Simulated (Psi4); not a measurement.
**Single-point calculation of CH$_{2}$F$_{2}$GeO**

- system: CH$_{2}$F$_{2}$GeO
- method: r2SCAN/def2-TZVP, RKS (Psi4 1.11)

The geometry comes from this level: PBE0-D4/def2-TZVP.

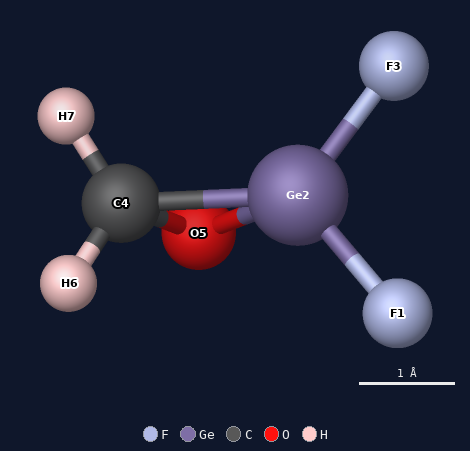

Fig. 1: The structure (ball-and-stick view, seen at a tilt; atoms are numbered from 1 in the order of the input). Sticks mark near contacts. Bond lengths as drawn: C–Ge 1.87 Å, C–H 1.09 Å, C–O 1.47 Å, F–Ge 1.71 Å and Ge–O 1.78 Å.

### Input file (ch2f2geo.dat)
```
memory 1600 MB

molecule m {
  F     -0.658600    -2.224500     0.108200
  Ge     0.201600    -0.763100     0.305800
  F      1.623000    -1.214000     1.136900
  C     -0.340500     0.959200    -0.183700
  O      0.441700     0.200800    -1.173400
  H     -1.374800     1.145000    -0.467700
  H      0.168700     1.828700     0.228300
  symmetry c1
}

set {
  basis       def2-TZVP
  reference   rks
  scf_type    df
  level_shift 0.5
}

result, w = energy('r2scan', return_wfn=True)
```

Launch command:
```bash
psi4 -i ch2f2geo.dat -o ch2f2geo.out -n 1
```

### What the program printed
```
Psi4 1.11 release

   => Loading Basis Set <=

    Name: DEF2-TZVP
    Role: ORBITAL
    Keyword: BASIS

         ---------------------------------------------------------
                                   SCF
                              RKS Reference
                        1 Threads,   1525 MiB Core
         ---------------------------------------------------------

  ==> Geometry <==

    Molecular point group: c1
    Full point group: C1

    Geometry (in Angstrom), charge = 0, multiplicity = 1:

       Center              X                  Y                   Z               Mass
    ------------   -----------------  -----------------  -----------------  -----------------
         F           -0.905118306330    -1.491623402785    -0.068268385162    18.998403162730
         GE          -0.044918306330    -0.030223402785     0.129331614838    73.921177761000
         F            1.376481693670    -0.481123402785     0.960431614838    18.998403162730
         C           -0.587018306330     1.692076597215    -0.360168385162    12.000000000000
         O            0.195181693670     0.933676597215    -1.349868385162    15.994914619570
         H           -1.621318306330     1.877876597215    -0.644168385162     1.007825032230
         H           -0.077818306330     2.561576597215     0.051831614838     1.007825032230

  Running in c1 symmetry.

  Rotational constants: A =      0.18775  B =      0.11755  C =      0.08628 [cm^-1]
  Rotational constants: A =   5628.65034  B =   3524.18025  C =   2586.63706 [MHz]
  Nuclear repulsion =  413.712418990930814

  Charge       = 0
  Multiplicity = 1
  Electrons    = 66
  Nalpha       = 33
  Nbeta        = 33

  ==> Algorithm <==

  SCF Algorithm Type is DF.
  DIIS enabled.
  MOM disabled.
  Fractional occupation disabled.
  Guess Type is SAD.
  Energy threshold   = 1.00e-06
  Density threshold  = 1.00e-06
  Integral threshold = 1.00e-12

  ==> Primary Basis <==

  Basis Set: DEF2-TZVP
    Blend: DEF2-TZVP
    Number of shells: 68
    Number of basis functions: 184
    Number of Cartesian functions: 211
    Spherical Harmonics?: true
    Max angular momentum: 3

  ==> DFT Potential <==

   => LibXC <=

    Version 7.1.2

   => Composite Functional: R2SCAN <=

    r2SCAN Meta-GGA XC Functional  (0.1021/acs.jpclett.0c02405)

    Deriv               =              1
    GGA                 =           TRUE
    Meta                =           TRUE

    Exchange Hybrid     =          FALSE
    MP2 Hybrid          =          FALSE

   => Exchange Functionals <=

    1.0000   XC_MGGA_X_R2SCAN

   => Correlation Functionals <=

    1.0000   XC_MGGA_C_R2SCAN

   => LibXC Density Thresholds  <==

    XC_MGGA_C_R2SCAN:  1.00E-15
    XC_MGGA_X_R2SCAN:  1.00E-11

   => Molecular Quadrature <=

    Radial Scheme          =       TREUTLER
    Pruning Scheme         =           NONE
    Nuclear Scheme         =       TREUTLER

    Blocking Scheme        =         OCTREE
    BS radius alpha        =              1
    Pruning alpha          =              1
    Radial Points          =             75
    Spherical Points       =            302
    Total Points           =         151438
    Total Blocks           =           1173
    Max Points             =            255
    Max Functions          =            177
    Weights Tolerance      =       1.00E-15

   => Loading Basis Set <=

    Name: (DEF2-TZVP AUX)
    Role: JKFIT
    Keyword: DF_BASIS_SCF

  ==> Integral Setup <==

  DFHelper Memory: AOs need 0.159 GiB; user supplied 0.159 GiB.
  SCF_SUBTYPE=INCORE selected. In-core MEM_DF algorithm will be used.
  Using in-core AOs.

  ==> MemDFJK: Density-Fitted J/K Matrices <==

    J tasked:                   Yes
    K tasked:                    No
    wK tasked:                   No
    Memory [MiB]:               162
    Algorithm:                 Core
    Schwarz Cutoff:           1E-12
    Mask sparsity (%):       3.6744
    Fitting Condition:        1E-10

   => Auxiliary Basis Set <=

  Basis Set: (DEF2-TZVP AUX)
    Blend: DEF2-UNIVERSAL-JKFIT
    Number of shells: 172
    Number of basis functions: 608
    Number of Cartesian functions: 779
    Spherical Harmonics?: true
    Max angular momentum: 5

  Cached 50.0% of DFT collocation blocks in 0.679 [GiB].

  Minimum eigenvalue in the overlap matrix is 7.6827986324E-04.
  Reciprocal condition number of the overlap matrix is 1.1352463568E-04.
    Using symmetric orthogonalization.

  ==> Pre-Iterations <==

  SCF Guess: Superposition of Atomic Densities via on-the-fly atomic UHF (no occupation information).

   -------------------------
    Irrep   Nso     Nmo
   -------------------------
     A        184     184
   -------------------------
    Total     184     184
   -------------------------

  ==> Iterations <==

                           Total Energy        Delta E     RMS |[F,P]|

   @DF-RKS iter SAD: -2387.98439798057234   -2.38798e+03   0.00000e+00
   @DF-RKS iter   1: -2389.78006291725842   -1.79566e+00   1.65098e-02 DIIS/ADIIS/SHIFT
   @DF-RKS iter   2: -2389.73415584586655    4.59071e-02   1.97671e-02 DIIS/ADIIS/SHIFT
   @DF-RKS iter   3: -2391.16819375741397   -1.43404e+00   3.03565e-03 DIIS/ADIIS
   @DF-RKS iter   4: -2391.21310527308833   -4.49115e-02   1.39731e-03 DIIS/ADIIS
   @DF-RKS iter   5: -2391.23243771891021   -1.93324e-02   7.84176e-04 DIIS/ADIIS
   @DF-RKS iter   6: -2391.23951604593458   -7.07833e-03   1.42141e-04 DIIS/ADIIS
   @DF-RKS iter   7: -2391.23965936936793   -1.43323e-04   6.88880e-05 DIIS
   @DF-RKS iter   8: -2391.23973172327487   -7.23539e-05   9.99198e-06 DIIS
   @DF-RKS iter   9: -2391.23973246988362   -7.46609e-07   5.59756e-06 DIIS
   @DF-RKS iter  10: -2391.23973295054020   -4.80657e-07   9.49606e-07 DIIS
  Energy and wave function converged.

  ==> Post-Iterations <==

   Electrons on quadrature grid:
      Ntotal   =   66.0000425524 ; deviation = 4.255e-05

    Orbital Energies [Eh]
    ---------------------

    Doubly Occupied:

       1A   -398.221555     2A    -49.656126     3A    -44.147444
       4A    -44.146577     5A    -44.145154     6A    -24.498655
       7A    -24.498641     8A    -18.971757     9A    -10.129050
      10A     -6.235487    11A     -4.388004    12A     -4.387797
      13A     -4.384250    14A     -1.229522    15A     -1.218505
      16A     -1.205156    17A     -1.198698    18A     -1.198331
      19A     -1.141642    20A     -1.113121    21A     -0.982695
      22A     -0.647620    23A     -0.543992    24A     -0.469657
      25A     -0.452643    26A     -0.436879    27A     -0.420461
      28A     -0.406646    29A     -0.393672    30A     -0.385741
      31A     -0.384826    32A     -0.274722    33A     -0.261080

    Virtual:

      34A     -0.098134    35A      0.001163    36A      0.026859
      37A      0.062037    38A      0.067020    39A      0.108786
      40A      0.137690    41A      0.194603    42A      0.219619
      43A      0.248920    44A      0.256308    45A      0.268828
      46A      0.279683    47A      0.288508    48A      0.334967
      49A      0.352252    50A      0.380263    51A      0.383036
      52A      0.431388    53A      0.472219    54A      0.479775
      55A      0.495097    56A      0.553731    57A      0.572036
      58A      0.630012    59A      0.636528    60A      0.660938
      61A      0.664992    62A      0.692116    63A      0.725780
      64A      0.769791    65A      0.789633    66A      0.817735
      67A      0.868558    68A      0.876402    69A      0.890800
      70A      0.916979    71A      0.949169    72A      0.963470
      73A      0.981550    74A      0.983534    75A      1.067541
      76A      1.083457    77A      1.116101    78A      1.121128
      79A      1.151619    80A      1.192990    81A      1.276015
      82A      1.302873    83A      1.360202    84A      1.395967
      85A      1.517384    86A      1.537166    87A      1.596981
      88A      1.611514    89A      1.740712    90A      1.864836
      91A      1.875164    92A      1.911095    93A      1.937638
      94A      1.988340    95A      1.990166    96A      2.019610
      97A      2.068691    98A      2.098163    99A      2.179784
     100A      2.240068   101A      2.283279   102A      2.325967
     103A      2.336542   104A      2.386165   105A      2.424607
     106A      2.457011   107A      2.496530   108A      2.524645
     109A      2.601099   110A      2.614647   111A      2.651309
     112A      2.685015   113A      2.702835   114A      2.799819
     115A      2.810306   116A      2.828256   117A      2.911111
     118A      2.927853   119A      2.972340   120A      3.067328
     121A      3.132785   122A      3.223161   123A      3.256931
     124A      3.274619   125A      3.342719   126A      3.346852
     127A      3.386571   128A      3.419115   129A      3.464046
     130A      3.513681   131A      3.525239   132A      3.555264
     133A      3.555332   134A      3.647009   135A      3.689315
     136A      4.056239   137A      4.073362   138A      4.180427
     139A      4.257252   140A      4.416511   141A      4.581066
     142A      4.932840   143A      5.035399   144A      5.292544
     145A      5.330301   146A      5.377221   147A      5.379464
     148A      5.726621   149A      5.741498   150A      5.960412
     151A      6.428089   152A      6.588953   153A      6.658857
     154A      6.745621   155A      6.897005   156A      6.938437
     157A      6.943463   158A      6.950378   159A      6.951067
     160A      6.951301   161A      6.955674   162A      6.964873
     163A      6.990981   164A      6.992497   165A      7.012813
     166A      7.035297   167A      7.036865   168A      7.084724
     169A      7.120773   170A      7.341965   171A      8.321840
     172A      8.345367   173A      8.360208   174A      8.388988
     175A      8.596834   176A      8.619497   177A      8.663004
     178A      8.714391   179A      8.965664   180A      8.985582
     181A     22.111231   182A     43.783384   183A     56.981791
     184A     57.013647

    Final Occupation by Irrep:
              A
    DOCC [    33 ]
    NA   [    33 ]
    NB   [    33 ]

  @DF-RKS Final Energy: -2391.23973295054020

   => Energetics <=

    Nuclear Repulsion Energy =            413.7124189909308143
    One-Electron Energy =               -4153.6347800138873936
    Two-Electron Energy =                1463.4199442435619858
    DFT Exchange-Correlation Energy =    -114.7373161711457215
    Empirical Dispersion Energy =           0.0000000000000000
    VV10 Nonlocal Energy =                  0.0000000000000000
    Total Energy =                      -2391.2397329505402013

Computation Completed

Properties will be evaluated at   0.000000,   0.000000,   0.000000 [a0]

Properties computed using the SCF density matrix

 Multipole Moments:

 ------------------------------------------------------------------------------------
     Multipole            Electronic (a.u.)      Nuclear  (a.u.)        Total (a.u.)
 ------------------------------------------------------------------------------------

 L = 1.  Multiply by 2.5417464519 to convert [e a0] to [Debye]
 Dipole X            :          1.0661222           -1.6155424           -0.5494202
 Dipole Y            :         -5.5522617            6.3106561            0.7583944
 Dipole Z            :          3.0895867           -2.6157843            0.4738025
 Magnitude           :                                                    1.0495301

 ------------------------------------------------------------------------------------

	total time  =         26 seconds =       0.43 minutes

    Psi4 run time: 0:00:25.37
```

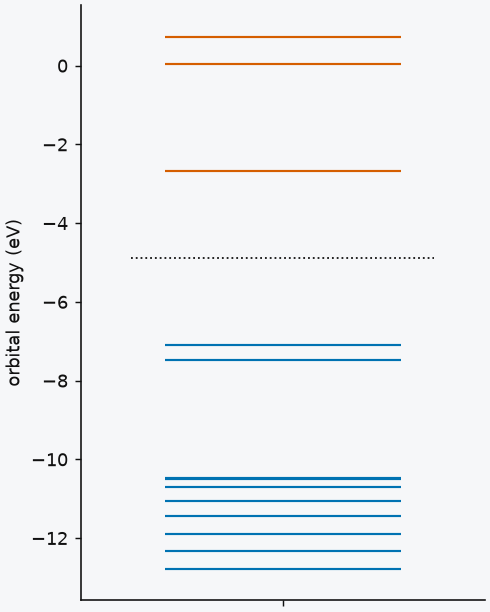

Fig. 2: Orbital energies near the frontier; the dotted line parts filled from empty levels, and levels within 0.02 eV of each other stand side by side. Highest filled −7.10 eV, lowest empty −2.67 eV, 4.43 eV apart.

### Results in brief

```tsv
quantity	value
outcome	converged
total energy	−2391.239733 hartree
basis functions	184
HOMO	−7.10 eV
LUMO	−2.67 eV
dipole moment	2.67 D
hardware	1 thread of AMD EPYC (Zen 3), 24 GiB of memory available, shared host
wall time	27 s
peak memory	1.1 GiB
```
